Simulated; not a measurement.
# Single-point calculation, with input and output: LiTaO₃

System: LiTaO₃ (R3c, 10 atoms in the cell).
Method: DFT PBEsol, scalar-relativistic, plane waves, PAW, no spin polarisation.

The structure was built on a prototype by a generator; it need not be a known phase. Figures and captions count atoms from 1; the log counts them from 0 in places.

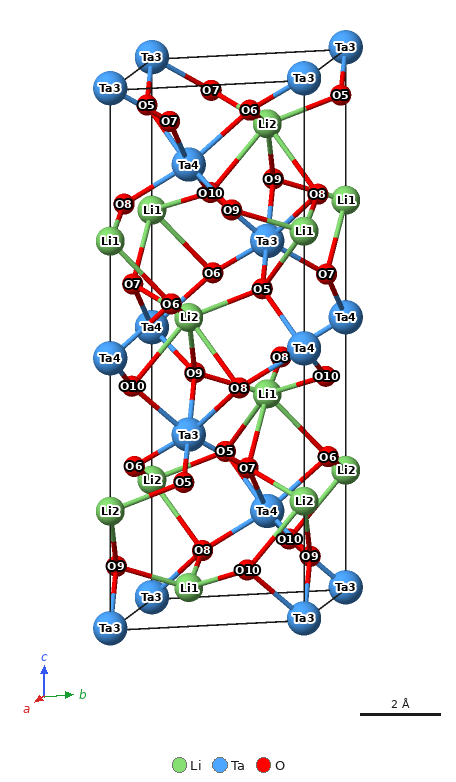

*The input geometry (ball-and-stick view of the cell 3 times as large as that of the calculation, set on its symmetry axes, seen slightly off an axis; atoms are numbered from 1 in the order of the input).*

Near neighbours in the crystal (not all of them lie inside the picture): Li has 6 O at 2.04 to 2.28 Å; Ta has 6 O at 1.92 to 2.06 Å; O has 2 Li at 2.04 to 2.28 Å and 2 Ta at 1.92 to 2.06 Å.

Results in brief:

| quantity | value |
| --- | --- |
| outcome | converged |
| space group (tolerance 0.01 Å) | R3c (161) |
| electrons treated | 68 |
| free energy | −23396.3377 eV |
| Fermi energy | 9.544 eV |
| gap on the k-point mesh | 3.80 eV |
| gap on the band path | 3.79 eV |
| pressure | −0.02 GPa |
| largest force (length of the vector) | 0.003 eV/Å |
| hardware | 2 threads of Intel Xeon @ 2.50GHz (Skylake/Cascade Lake), 189 GiB of memory available, shared host |
| wall time | 24 s (CPU time 41 s) |
| peak memory | 0.44 GiB |

Remarks:

Spin–orbit coupling is left out, which matters for Ta.

Input:
```yaml
crystal:
  lattice:
    - [2.5699067588, 1.483736359, 4.5904275414]
    - [-2.5699067588, 1.483736359, 4.5904275414]
    - [0.0, -2.967472718, 4.5904275414]
  atoms:
    - { symbol: Li, position: [0.2790702231, 0.2790702231, 0.2790702231] }
    - { symbol: Li, position: [0.7790702231, 0.7790702231, 0.7790702231] }
    - { symbol: Ta, position: [-0.0040694144, -0.0040694144, -0.0040694144] }
    - { symbol: Ta, position: [0.4959305856, 0.4959305856, 0.4959305856] }
    - { symbol: O, position: [0.1138342405, 0.3612944308, 0.72168552] }
    - { symbol: O, position: [0.72168552, 0.1138342405, 0.3612944308] }
    - { symbol: O, position: [0.3612944308, 0.72168552, 0.1138342405] }
    - { symbol: O, position: [0.22168552, 0.8612944308, 0.6138342405] }
    - { symbol: O, position: [0.8612944308, 0.6138342405, 0.22168552] }
    - { symbol: O, position: [0.6138342405, 0.22168552, 0.8612944308] }
basis:
  ecutwfc: 420
kpoints:
  mp_grid: { grid: [6, 6, 6] }
  band_path:
    path:
      - [0.0, 0.0, 0.0]
      - [-0.5, -0.5, -0.5]
      - [-0.5, -0.2363158368, -0.7636841632]
      - [-0.2363158368, 0.2363158368, -0.5]
      - [0.0, 0.0, -0.5]
      - [0.0, 0.3681579184, -0.3681579184]
      - [-0.3681579184, 0.0, -0.6318420816]
      - [-0.5, 0.0, -0.5]
      - [0.135417, 0.166667, 0.177083]
    npoints: 1
hamiltonian:
  xc: pbesol
scf:
  occupations: { method: gaussian, width: 0.02 }
  n_extra_bands: 8
output:
  forces: true
  stress: true
  eigenvalues: true
  write_density: true
  write_potential: true
  elf: true
  volumetric_format: npy
```

Launched with:
```bash
dft run input.yaml --threads 2 --pin off --max-ram 5120MiB --backend cpu --events-out ev --progress --plain --runs-dir out
```

The program's output:
```
scf.n_extra_bands = 8 over 34 filled bands (N_el = 68.0): the run solves 42 bands
Engine: dft, x86_64-unknown-linux-gnu
Pseudopotentials: kind: paw
Pseudopotential: Li, paw, valence charge 3, recommended cutoff 420 eV (normal), Li.paw
Pseudopotential: Ta, paw, valence charge 13, recommended cutoff 420 eV (normal), Ta.paw
Pseudopotential: O, paw, valence charge 6, recommended cutoff 420 eV (normal), O.paw
Functional definition: PBEsol
  exchange = pbesol_x
  correlation = pbesol_c
Crystal: 10 atoms, lattice volume = 105.022 Å³
Basis set: ecut = 420 eV, 2079 PW (Γ), exchange–correlation on 80×80×80 points (8 copies of the dense FFT grid, shifted against one another)
Bands: 42, of which v1, the nominal top of the filled ones, is band 34 counted from 1 (33 counted from 0)
Symmetry: 6 space group operations
Space group: R3c (ITA 161), of the structure as read, at distance tolerance 4.7e-5 Å
k-points: 32 of 216 (time reversal used)
Non-local potential: Li, projectors of the file, l = 0: 3, l = 1: 2, l = 2: 1
Non-local potential: Ta, projectors of the file, l = 0: 3, l = 1: 2, l = 2: 2, l = 3: 1
Non-local potential: O, projectors of the file, l = 0: 2, l = 1: 2, l = 2: 1
PAW form: soft (Blöchl's): semilocal exchange-correlation on the pseudo side does not see the compensation charge
PAW frozen core: Ta, regenerated for the run's functional, and the local potential with it (the file was generated under x = pbe(κ = 0.804, μ = 0.2195149727645171), c = pbe(β = 0.06672455060314922))
PAW frozen core: O, regenerated for the run's functional, and the local potential with it (the file was generated under x = pbe(κ = 0.804, μ = 0.2195149727645171), c = pbe(β = 0.06672455060314922))
PAW one-centre angular grid: Li, 110 points (default); XC on 64 Gauss nodes
PAW one-centre angular grid: Ta, 590 points (default); XC on 64 Gauss nodes
PAW one-centre angular grid: O, 110 points (default); XC on 64 Gauss nodes
Initial density: superposition of atomic densities (neutral atoms: chi_scale 0, normalization atom), corrected by the library's trained network
Initial wavefunctions: pseudopotential atomic-orbital guess
Functional: x = pbesol(κ = 0.804, μ = 0.12345679012345678), c = pbesol(β = 0.046)
SCF iter   1: F=—  HF=-23396.408113 eV  |F-HF|=—  |Δ(HF+E_count)|=         —  Δρ=1.80e-2  dr2=2.96e-1  ethr=1.77e-3  ⟨swp⟩=6.8  Hψ=5861  notcnv=0  defer=2
preconditioner: auto → Resta (q_TF=auto, 2.538 Å⁻¹)  ε∞=5.7  [insulator: Δε(μ)=3.555 eV  Ē_g=11.602 eV  σ=0.020 eV  W_gap=1.00  n_scr=26 (ndim 8)  ℏωp=25.1 eV  f_vac=0.018  D(μ)=0.00/eV (n_scr^D=0)  ε∞_Penn≈5.7]
SCF iter   2: F=—  HF=-23396.339958 eV  |F-HF|=—  |Δ(HF+E_count)|=   6.82e-2  Δρ=4.11e-3  dr2=1.12e-2  ethr=4.35e-4  ⟨swp⟩=2.4  Hψ=2389  notcnv=0  defer=60
SCF iter   3: F=—  HF=-23396.337602 eV  |F-HF|=—  |Δ(HF+E_count)|=   2.36e-3  Δρ=1.25e-3  dr2=9.75e-4  ethr=1.64e-5  ⟨swp⟩=2.0  Hψ=2160  notcnv=0  defer=60
SCF iter   4: F=—  HF=-23396.337710 eV  |F-HF|=—  |Δ(HF+E_count)|=   1.08e-4  Δρ=2.09e-4  dr2=4.63e-5  ethr=1.43e-6  ⟨swp⟩=2.6  Hψ=2386  notcnv=0  defer=60
SCF iter   5: F=—  HF=-23396.337722 eV  |F-HF|=—  |Δ(HF+E_count)|=   1.12e-5  Δρ=4.12e-5  dr2=2.29e-6  ethr=6.81e-8  ⟨swp⟩=2.0  Hψ=1896  notcnv=0  defer=60
SCF iter   6: F=—  HF=-23396.337722 eV  |F-HF|=—  |Δ(HF+E_count)|=   6.18e-7  Δρ=1.69e-5  dr2=3.69e-7  ethr=3.37e-9  ⟨swp⟩=2.8  Hψ=2296  notcnv=0  defer=60
SCF iter   7: F=-23396.337722 eV  HF=-23396.337722 eV  |F-HF|=2.67e-9  |Δ(HF+E_count)|=   1.35e-7  Δρ=3.16e-6  dr2=1.18e-8  ethr=1.47e-10  ⟨swp⟩=14.8  Hψ=9253  notcnv=0
SCF 1 converged in 7 iterations: F = -23396.337722 eV  dr2 = 1.18e-8
  greatest PAW one-centre occupation: 1.000 electrons in one spin orbital (limit 2), on the Ta atom at site 3 (counted from 0), in its partial waves of l = 0
NSCF: frozen V_eff on 9 k-points
SCF converged after 7 iterations
Free energy (F): -23396.337722 eV
Harris-Foulkes:  -23396.337722 eV  (|F-HF|=2.67e-9)
Internal energy: -23396.337722 eV  (E = F + TS)
E sigma→0 (E₀):  -23396.337722 eV
Fermi energy:    9.544047 eV
--- Per-component energies (eV) ---
  E_band       = -589.522648
  E_kinetic    = 1821.786850
  E_local      = -3971.508481  (includes V_loc(G=0)·N_el)
  E_nonlocal   = 257.766293
  E_hartree    = 1383.461896
  E_xc         = -891.718033
  E_vxc        = -995.242817  (∫ρ·V_xc dr)
  E_paw        = -17499.552580  (= ΣΔE_a)
  E_vpaw       = -469.263642  (= ΣTr[D̂ρ^β])
  E_aug_tail   = 0.015095  (compensation charges beyond the density's cutoff)
  E_ewald      = -4497.227783
  E_core_change = 0.639020  (= ΣΔE_core)
  E_smearing   = -0.000000  (= −TS)
  E_closure    = -0.000000  (closes the sum)
  Σ components = -23396.337722   (vs F -23396.337722, Δ=0.00e0)
--- Forces (eV/Å), atoms counted from 1 ---
  atom   1  Li     0.00000000    -0.00000000     0.00017557
  atom   2  Li     0.00000000    -0.00000000     0.00017557
  atom   3  Ta    -0.00000000    -0.00000000     0.00163408
  atom   4  Ta     0.00000000    -0.00000000     0.00163408
  atom   5  O      0.00084231    -0.00263683    -0.00060715
  atom   6  O      0.00186240     0.00204788    -0.00060715
  atom   7  O     -0.00270472     0.00058895    -0.00060715
  atom   8  O      0.00270472     0.00058895    -0.00060715
  atom   9  O     -0.00084231    -0.00263683    -0.00060715
  atom  10  O     -0.00186240     0.00204788    -0.00060715
  max |Σ_I F_I| component: 2.36e-5 eV/Å
--- Stress (GPa, compression-positive) ---
       -0.019587      -0.000000       0.000000
        0.000000      -0.019587       0.000000
        0.000000       0.000000      -0.009227
  P = ⅓ Tr σ = -0.0161 GPa (-0.161 kbar)
--- Band table (eV; the first three rows and the last of 32) ---
  k-point 0: bands = ["-59.1678", "-59.1632", "-34.2622", "-34.2590", "-25.8665", "-25.8665", "-25.8367", "-25.7486", "-25.7486", "-25.6973", "-9.7080", "-8.7954", "-8.7954", "-7.7787", "-7.6215", "-7.6215", "2.8506", "2.9161", "2.9161", "3.2681", "3.2681", "3.5546", "5.2980", "5.2980", "5.4793", "6.3062", "6.8465", "7.0031", "7.0031", "7.1644", "7.1644", "7.3059", "7.6241", "7.6241", "11.4419", "11.4419", "11.7789", "13.5303", "13.5303", "14.1352", "14.5474", "16.6675"]
  k-point 1: bands = ["-59.1675", "-59.1635", "-34.2620", "-34.2592", "-25.8597", "-25.8589", "-25.8272", "-25.7573", "-25.7568", "-25.7067", "-9.5868", "-8.7336", "-8.7294", "-7.8720", "-7.7543", "-7.7157", "2.9034", "3.0395", "3.1187", "3.3558", "3.4684", "3.7561", "5.0252", "5.1901", "5.2560", "6.2596", "6.6659", "6.7332", "6.9397", "7.0794", "7.2759", "7.3381", "7.4856", "7.5618", "11.5821", "11.6059", "11.9421", "13.5534", "13.6293", "13.9102", "14.9489", "16.5176"]
  k-point 2: bands = ["-59.1666", "-59.1643", "-34.2615", "-34.2598", "-25.8400", "-25.8379", "-25.8016", "-25.7806", "-25.7790", "-25.7321", "-9.2474", "-8.5704", "-8.5470", "-8.2049", "-8.0077", "-7.9552", "3.1783", "3.3286", "3.4615", "3.7845", "3.9924", "4.2114", "4.4739", "4.7597", "4.8822", "5.7467", "5.9772", "6.1672", "7.0499", "7.1648", "7.2129", "7.3124", "7.4310", "7.5409", "11.8987", "12.0205", "12.4682", "13.2252", "13.5174", "13.5517", "15.8656", "16.4721"]
  k-point 31: bands = ["-59.1655", "-59.1655", "-34.2607", "-34.2607", "-25.8083", "-25.8083", "-25.8083", "-25.8083", "-25.7688", "-25.7688", "-8.8261", "-8.8261", "-8.2455", "-8.2455", "-8.2455", "-8.2455", "3.9435", "3.9435", "3.9435", "3.9435", "4.0405", "4.0405", "4.8881", "4.8881", "4.8881", "4.8881", "4.9996", "4.9996", "6.9282", "6.9282", "7.3470", "7.3470", "7.3470", "7.3470", "12.8557", "12.8557", "13.1503", "13.1503", "13.1503", "13.1503", "16.6557", "16.6557"]
```

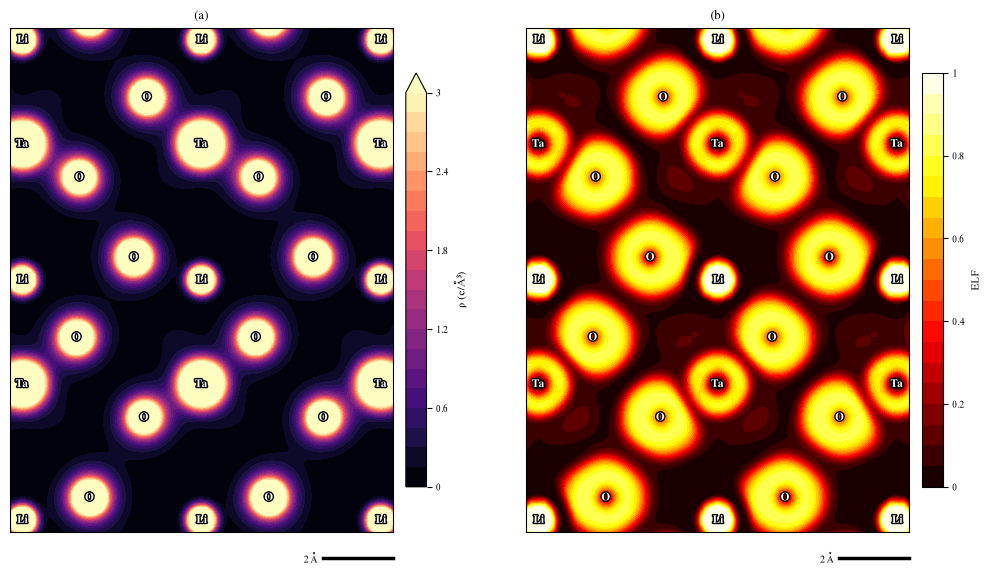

*(a) valence pseudo-density; (b) electron localisation function on the (010) plane of the conventional cell.*

The section cuts through Li, Ta and O sites. Ta–O (1.92 Å): ρ at the midpoint is about 1.1 e/Å³; the ELF peaks at about 0.80 in the valence shell of O, 0.6 Å from its nucleus, and drops to about 0.25 between the two atoms. Li–O (2.04 Å): ρ is about 0.3 e/Å³ halfway; the ELF is about 0.55 at the midpoint. Ta–O (2.06 Å): ρ is about 0.74 e/Å³ halfway; the ELF peaks at about 0.85 in the valence shell of O, 0.6 Å from its nucleus, and drops to about 0.20 between the two atoms. Away from the nuclei the density in this plane falls to 0.02 e/Å³ at its lowest. The strong features right at Li and Ta lie inside the PAW spheres (semicore, d or f shells) and say nothing about bonding. Core electrons are frozen (PAW), so the fields are smoothed inside the atomic spheres.

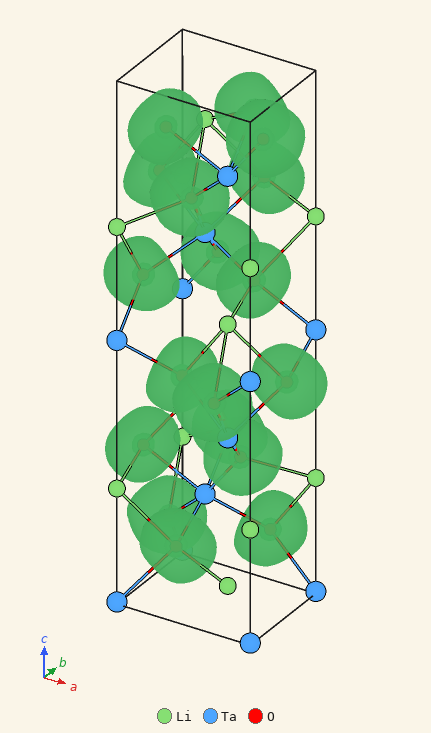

*Isosurface of the ELF at 0.6 (green), seen slightly off an axis. Core shells and regions of very low density are left out. Sticks mark near contacts. The outline is the cell set on symmetry axes.*

Profiles from the grid: Ta–O (1.92 Å): the ELF peaks at about 0.80 in the valence shell of O, 0.6 Å from its nucleus, and drops to about 0.25 between the two atoms. Li–O (2.04 Å): the ELF is about 0.55 at the midpoint.

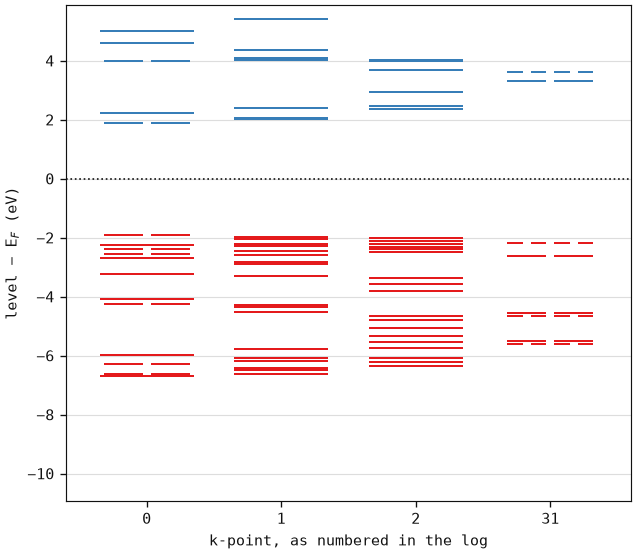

*Kohn–Sham levels near the Fermi level (dotted) at the few k-points that the log prints; levels within 0.02 eV of each other stand side by side.*

Among these points the highest filled and lowest empty levels are 3.82 eV apart; the gap on the full mesh, 3.80 eV, has an edge at a point that isn't printed.
